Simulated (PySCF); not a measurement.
# C2H8AsB: NMR shifts at several levels of theory, part 2 of 2

PySCF 2.14.0. Atoms count from 0. Earlier steps stand in the parts before.

### 9 Nuclear shieldings: wB97X-D/pcSseg-2

Job settings and geometry (Å):

```
{"job": {"kind": "nmr", "xc": "wB97X-D", "basis": "pcSseg-2", "pop": false}, "charge": 0, "multiplicity": 1}
B      2.609694    -0.324693     0.380982
As     0.938338     0.652149     0.715334
C     -0.506156    -0.393902    -0.131704
C     -1.852801     0.303512    -0.049104
H      3.645426     0.288223     0.286575
H      2.622299    -1.531260     0.454828
H      1.054154     1.821057    -0.243853
H     -0.520762    -1.352173     0.411383
H     -0.233710    -0.616458    -1.173378
H     -2.644862    -0.316964    -0.497854
H     -1.844921     1.264802    -0.586961
H     -2.138440     0.511020     0.993614
```

Level: GIAO wB97X-D/pcSseg-2 NMR shielding, non-relativistic, gas phase.

Standard output:

```text
coarse grid: 42648 points
cycle   1  E = -2341.8082924577  dE = -7.642e-01  |g| = 8.550e-01  |ddm| = 2.211e+00
cycle   2  E = -2341.8181339226  dE = -9.841e-03  |g| = 6.642e-01  |ddm| = 3.236e-01
cycle   3  E = -2341.8381588937  dE = -2.002e-02  |g| = 1.067e-01  |ddm| = 1.604e-01
cycle   4  E = -2341.8389425248  dE = -7.836e-04  |g| = 1.330e-02  |ddm| = 4.541e-02
cycle   5  E = -2341.8389882542  dE = -4.573e-05  |g| = 4.874e-03  |ddm| = 1.551e-02
cycle   6  E = -2341.8389973452  dE = -9.091e-06  |g| = 1.185e-03  |ddm| = 7.187e-03
final grid: 89680 points
cycle   7  E = -2341.8388355642  dE = -6.508e-06  |g| = 8.708e-04  |ddm| = 5.361e-03
cycle   8  E = -2341.8388358228  dE = -2.585e-07  |g| = 5.700e-04  |ddm| = 1.197e-03
cycle   9  E = -2341.8388359100  dE = -8.720e-08  |g| = 1.900e-04  |ddm| = 4.386e-04
cycle  10  E = -2341.8388359298  dE = -1.980e-08  |g| = 7.766e-05  |ddm| = 2.527e-04
cycle  11  E = -2341.8388359340  dE = -4.248e-09  |g| = 2.869e-05  |ddm| = 1.238e-04
cycle  12  E = -2341.8388359349  dE = -9.231e-10  |g| = 1.078e-05  |ddm| = 6.910e-05
converged SCF energy = -2341.8388359349

GIAO shielding tensors (ppm)
atom      isotropic    diamagn.    paramagn.     s11        s22        s33       span
  0 B        0.021     191.469    -191.448   -123.901    -11.124    135.088    258.989
  1 As    1446.545    2879.521   -1432.976   1198.493   1458.425   1682.716    484.223
  2 C      169.051     242.147     -73.096    149.891    171.754    185.507     35.617
  3 C      167.935     238.091     -70.156    155.372    162.698    185.735     30.363
  4 H       22.266      28.563      -6.298     11.991     26.544     28.261     16.270
  5 H       22.293      29.362      -7.069     11.328     26.593     28.958     17.630
  6 H       27.197      30.840      -3.644     20.405     24.426     36.760     16.356
  7 H       29.765      31.201      -1.436     24.369     28.259     36.668     12.299
  8 H       29.046      31.446      -2.401     22.833     28.707     35.597     12.764
  9 H       29.980      27.883       2.097     24.973     27.210     37.757     12.784
 10 H       30.428      29.382       1.046     25.686     29.116     36.481     10.794
 11 H       30.103      28.812       1.292     26.084     28.461     35.766      9.682
```

Wall time 49 s (1 thread of Arm Neoverse V2, shared host); peak memory 1.2 GiB.

In short: δ C3 16.5, C2 15.4, B0 99.9, As1 443, H4 9.08, H6 4.16 ppm (means over like atoms).

### 10 Nuclear shieldings: LC-wPBE/pcSseg-2

Settings changed since step 9:

```diff
@@ -1,2 +1,2 @@
-{"job": {"kind": "nmr", "xc": "wB97X-D", "basis": "pcSseg-2", "pop": false}, "charge": 0, "multiplicity": 1}
+{"job": {"kind": "nmr", "xc": "LC-wPBE", "basis": "pcSseg-2", "pop": false}, "charge": 0, "multiplicity": 1}
 B      2.609694    -0.324693     0.380982
```

Level: GIAO LC-wPBE/pcSseg-2 NMR shielding, non-relativistic, gas phase.

Standard output:

```text
coarse grid: 42648 points
cycle   1  E = -2341.3953125807  dE = -7.050e-01  |g| = 9.692e-01  |ddm| = 2.209e+00
cycle   2  E = -2341.4106003232  dE = -1.529e-02  |g| = 7.771e-01  |ddm| = 3.487e-01
cycle   3  E = -2341.4351114439  dE = -2.451e-02  |g| = 1.166e-01  |ddm| = 1.699e-01
cycle   4  E = -2341.4361546574  dE = -1.043e-03  |g| = 1.486e-02  |ddm| = 5.201e-02
cycle   5  E = -2341.4362423678  dE = -8.771e-05  |g| = 5.775e-03  |ddm| = 2.125e-02
cycle   6  E = -2341.4362581569  dE = -1.579e-05  |g| = 1.296e-03  |ddm| = 8.576e-03
cycle   7  E = -2341.4362598890  dE = -1.732e-06  |g| = 6.254e-04  |ddm| = 3.055e-03
final grid: 89680 points
cycle   8  E = -2341.4361950466  dE = -3.624e-07  |g| = 5.879e-04  |ddm| = 1.734e-03
cycle   9  E = -2341.4361951495  dE = -1.030e-07  |g| = 5.587e-04  |ddm| = 6.804e-04
cycle  10  E = -2341.4361951943  dE = -4.477e-08  |g| = 1.115e-04  |ddm| = 2.371e-04
cycle  11  E = -2341.4361951963  dE = -2.000e-09  |g| = 6.395e-05  |ddm| = 2.046e-04
cycle  12  E = -2341.4361952213  dE = -2.500e-08  |g| = 9.374e-06  |ddm| = 2.150e-04
cycle  13  E = -2341.4361952213  dE = -6.912e-11  |g| = 5.259e-06  |ddm| = 1.791e-05
converged SCF energy = -2341.4361952213

GIAO shielding tensors (ppm)
atom      isotropic    diamagn.    paramagn.     s11        s22        s33       span
  0 B      -12.457     190.249    -202.706   -146.909    -28.479    138.017    284.926
  1 As    1475.146    2879.080   -1403.934   1217.544   1495.252   1712.643    495.100
  2 C      175.858     239.514     -63.656    158.032    177.315    192.227     34.195
  3 C      173.240     236.480     -63.240    161.641    168.349    189.732     28.092
  4 H       21.801      28.504      -6.703     10.931     26.341     28.129     17.198
  5 H       21.852      29.146      -7.294     10.279     26.358     28.917     18.638
  6 H       27.135      30.581      -3.447     20.177     24.344     36.884     16.707
  7 H       29.729      30.820      -1.091     24.153     27.991     37.044     12.891
  8 H       29.164      31.022      -1.857     22.858     28.580     36.055     13.198
  9 H       30.000      28.024       1.976     24.847     27.128     38.024     13.176
 10 H       30.431      29.249       1.182     25.461     29.067     36.765     11.304
 11 H       30.088      28.719       1.369     25.828     28.384     36.051     10.223
```

Wall time 58 s (1 thread of Arm Neoverse V2, shared host); peak memory 1.1 GiB.

In short: δ C3 15.1, C2 12.4, B0 111.4, As1 432, H4 9.49, H6 4.18 ppm (means over like atoms).

### 11 Shielding tensors: PBE0/STO-3G

Settings changed since step 10:

```diff
@@ -1,2 +1,2 @@
-{"job": {"kind": "nmr", "xc": "LC-wPBE", "basis": "pcSseg-2", "pop": false}, "charge": 0, "multiplicity": 1}
+{"job": {"kind": "nmr", "xc": "PBE0", "basis": "STO-3G", "pop": true}, "charge": 0, "multiplicity": 1}
 B      2.609694    -0.324693     0.380982
```

Method: GIAO PBE0/STO-3G NMR shielding, non-relativistic, gas phase.

Standard output:

```text
coarse grid: 42648 points
cycle   1  E = -2314.7547155868  dE = -2.645e+00  |g| = 4.950e-01  |ddm| = 3.928e+00
cycle   2  E = -2314.6885916270  dE =  6.612e-02  |g| = 6.366e-01  |ddm| = 1.992e+00
cycle   3  E = -2314.8634124070  dE = -1.748e-01  |g| = 1.258e-01  |ddm| = 1.341e+00
cycle   4  E = -2314.8705495793  dE = -7.137e-03  |g| = 1.862e-02  |ddm| = 2.638e-01
cycle   5  E = -2314.8706795965  dE = -1.300e-04  |g| = 7.718e-03  |ddm| = 3.918e-02
cycle   6  E = -2314.8706978246  dE = -1.823e-05  |g| = 1.340e-03  |ddm| = 1.197e-02
cycle   7  E = -2314.8706985183  dE = -6.936e-07  |g| = 1.441e-04  |ddm| = 2.516e-03
final grid: 89680 points
cycle   8  E = -2314.8707415050  dE = -7.003e-09  |g| = 1.309e-04  |ddm| = 5.141e-04
cycle   9  E = -2314.8707415050  dE = -3.683e-11  |g| = 1.339e-04  |ddm| = 4.034e-04
cycle  10  E = -2314.8707415112  dE = -6.142e-09  |g| = 8.527e-06  |ddm| = 2.052e-04
cycle  11  E = -2314.8707415112  dE = -3.138e-11  |g| = 2.279e-06  |ddm| = 2.000e-05
converged SCF energy = -2314.8707415112

GIAO shielding tensors (ppm)
atom      isotropic    diamagn.    paramagn.     s11        s22        s33       span
  0 B       25.717     197.689    -171.972   -103.025     15.404    164.772    267.797
  1 As    2303.890    2854.290    -550.400   2173.940   2321.677   2416.052    242.112
  2 C      219.288     246.407     -27.120    207.964    218.640    231.259     23.294
  3 C      214.267     243.027     -28.761    205.025    209.178    228.597     23.572
  4 H       24.126      29.864      -5.738     14.622     28.050     29.706     15.084
  5 H       24.263      31.314      -7.051     14.009     27.872     30.908     16.899
  6 H       30.487      32.769      -2.282     22.960     27.281     41.220     18.259
  7 H       31.309      32.193      -0.884     24.719     29.181     40.028     15.309
  8 H       31.825      32.841      -1.016     25.240     29.674     40.562     15.322
  9 H       31.619      29.149       2.471     26.119     27.988     40.752     14.633
 10 H       31.899      30.521       1.379     26.242     30.116     39.340     13.098
 11 H       31.646      29.818       1.828     26.424     29.498     39.017     12.592
```

Wall time 3 s (1 thread of Arm Neoverse V2, shared host); peak memory 0.34 GiB.

In short: δ C3 20.4, C2 15.4, B0 103.0, As1 158, H4 8.41, H6 2.12 ppm (means over like atoms).

### 12 Shielding tensors: PBE0/6-31G

Settings changed since step 11:

```diff
@@ -1,2 +1,2 @@
-{"job": {"kind": "nmr", "xc": "PBE0", "basis": "STO-3G", "pop": true}, "charge": 0, "multiplicity": 1}
+{"job": {"kind": "nmr", "xc": "PBE0", "basis": "6-31G", "pop": true}, "charge": 0, "multiplicity": 1}
 B      2.609694    -0.324693     0.380982
```

Level: GIAO PBE0/6-31G NMR shielding, non-relativistic, gas phase.

Standard output:

```text
coarse grid: 42648 points
cycle   1  E = -2340.8979290062  dE = -6.818e-01  |g| = 2.845e-01  |ddm| = 2.938e+00
cycle   2  E = -2340.8971822325  dE =  7.468e-04  |g| = 3.002e-01  |ddm| = 6.521e-01
cycle   3  E = -2340.9202294189  dE = -2.305e-02  |g| = 3.450e-02  |ddm| = 3.395e-01
cycle   4  E = -2340.9205788182  dE = -3.494e-04  |g| = 1.424e-02  |ddm| = 6.633e-02
cycle   5  E = -2340.9206375631  dE = -5.874e-05  |g| = 2.076e-03  |ddm| = 1.686e-02
cycle   6  E = -2340.9206389534  dE = -1.390e-06  |g| = 8.479e-04  |ddm| = 4.108e-03
final grid: 89680 points
cycle   7  E = -2340.9206674054  dE =  1.327e-08  |g| = 9.414e-04  |ddm| = 2.112e-03
cycle   8  E = -2340.9206673268  dE =  7.855e-08  |g| = 1.084e-03  |ddm| = 2.244e-03
cycle   9  E = -2340.9206676142  dE = -2.874e-07  |g| = 6.637e-05  |ddm| = 1.238e-03
cycle  10  E = -2340.9206676157  dE = -1.538e-09  |g| = 6.145e-06  |ddm| = 9.565e-05
cycle  11  E = -2340.9206676157  dE = -1.546e-11  |g| = 2.201e-06  |ddm| = 1.248e-05
converged SCF energy = -2340.9206676157

GIAO shielding tensors (ppm)
atom      isotropic    diamagn.    paramagn.     s11        s22        s33       span
  0 B       22.769     198.354    -175.585    -91.683     12.062    147.928    239.611
  1 As    1707.584    2870.966   -1163.382   1455.847   1751.284   1915.621    459.774
  2 C      183.953     248.855     -64.902    165.810    187.981    198.068     32.257
  3 C      183.443     245.050     -61.607    170.909    178.377    201.043     30.134
  4 H       22.534      29.217      -6.683     12.372     27.378     27.853     15.481
  5 H       22.625      30.224      -7.600     11.669     27.493     28.713     17.044
  6 H       28.198      30.181      -1.982     21.302     25.250     38.043     16.740
  7 H       30.719      31.469      -0.750     24.881     29.315     37.960     13.079
  8 H       30.276      31.392      -1.116     23.363     29.787     37.678     14.315
  9 H       31.076      29.161       1.915     25.686     28.397     39.145     13.459
 10 H       31.409      29.489       1.920     26.436     30.145     37.645     11.209
 11 H       31.157      29.003       2.154     26.846     29.539     37.087     10.241
```

It took 5.8 s on 1 thread of Arm Neoverse V2, shared host; peak memory 0.43 GiB.

Key values: δ C3 16.1, C2 15.6, B0 90.4, As1 368, H4 10.03, H6 4.41 ppm (means over like atoms).

### 13 Comparing the runs: NMR shifts

Shifts (ppm) of some atoms, chosen among heavy atoms and hydrogens apart, means over like atoms, with basis size and wall time:

| run | C2 | C3 | H4 | H6 | H7 | B0 | As1 | functions | time |
| --- | --- | --- | --- | --- | --- | --- | --- | --- | --- |
| PBE0/pcSseg-2 | 17.6 | 16.6 | 9.27 | 4.37 | 2.13 | 102.8 | 473 | 283 | 37 s |
| mPW1PW91/pcSseg-2 | 17.8 | 16.8 | 9.20 | 4.32 | 2.11 | 102.2 | 465 | 283 | 36 s |
| WP04/pcSseg-2 | 20.5 | 18.1 | 8.12 | 3.60 | 1.95 | 99.7 | 404 | 283 | 37 s |
| B97-2/pcSseg-2 | 18.4 | 17.2 | 8.99 | 4.23 | 2.11 | 97.3 | 454 | 283 | 36 s |
| BHandHLYP/pcSseg-2 | 15.5 | 16.7 | 8.97 | 4.02 | 1.96 | 103.4 | 435 | 283 | 36 s |
| CAM-B3LYP/pcSseg-2 | 16.2 | 16.2 | 9.27 | 4.22 | 2.02 | 108.9 | 476 | 283 | 49 s |
| wB97X-D/pcSseg-2 | 15.4 | 16.5 | 9.08 | 4.16 | 1.95 | 99.9 | 443 | 283 | 49 s |
| LC-wPBE/pcSseg-2 | 12.4 | 15.1 | 9.49 | 4.18 | 1.87 | 111.4 | 432 | 283 | 58 s |
| PBE0/STO-3G | 15.4 | 20.4 | 8.41 | 2.12 | 1.04 | 103.0 | 158 | 41 | 3 s |
| PBE0/6-31G | 15.6 | 16.1 | 10.03 | 4.41 | 2.11 | 90.4 | 368 | 70 | 5.8 s |

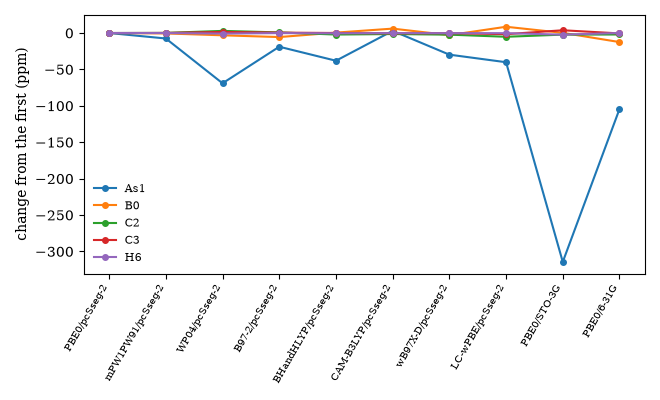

How five of the tabulated atoms move from run to run.

### 14 Results

What follows sums up all 2 parts.

| quantity | value |
| --- | --- |
| point group | C1 |
| rotational constants (main isotopes) | 12.40, 2.63, 2.29 GHz |
| 13C shifts against TMS (PBE0/pcSseg-2) | 17.6, 16.6 ppm |
| 1H shifts against TMS (PBE0/pcSseg-2, means over atoms taken as alike) | 9.27, 4.37, 2.13, 1.21 ppm |
| 11B shifts against BF3·OEt2 (PBE0/pcSseg-2) | 102.8 ppm |
| 75As shifts against AsH3 (PBE0/pcSseg-2) | 473 ppm |
| range of the shift of As1 | 158 to 476 ppm |
| property runs in this session | 10, of which 0 failed and 1 gave unsound results |

**Reading.** Single values in the summary come from the first run of each kind that ended normally (PBE0/pcSseg-2), which need not be the best level. The optimisation took 6 steps and gained 0.180 eV; among the close pairs (by a distance rule), B0–H5 changed most, from 1.142 to 1.209 Å. At PBE0/pcSseg-2: The largest span, 522 ppm, is at As1, where the paramagnetic term is -1437 ppm. In ppm, As1 moves most: its shift spreads over 317 ppm, from 158 (PBE0/STO-3G) to 476 (CAM-B3LYP/pcSseg-2). A minimal basis is unusable for shieldings, so that end is no result. Spin-orbit coupling is left out, which matters for shieldings and couplings at and beside the heavy atoms.
